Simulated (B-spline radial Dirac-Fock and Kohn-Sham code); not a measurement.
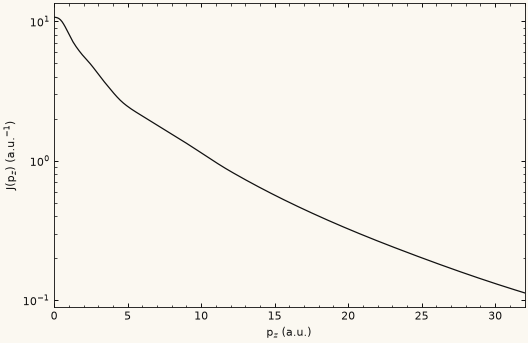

The total Compton profile J(pz). Species: the ion Am⁺, configuration [Rn] 5f7 6d1, which is not the ground configuration. Level of theory: the impulse approximation on the Dirac–Fock momentum density (average of configuration); calculated with a radial B-spline solver.

Q: What is the area under the whole profile, from −∞ to ∞?

A: 94, the number of electrons.

Q: What is the peak value?

A: J(0) = 10.7 a.u.⁻¹.

Q: What is the half width at half maximum?

A: About 2.2 a.u.
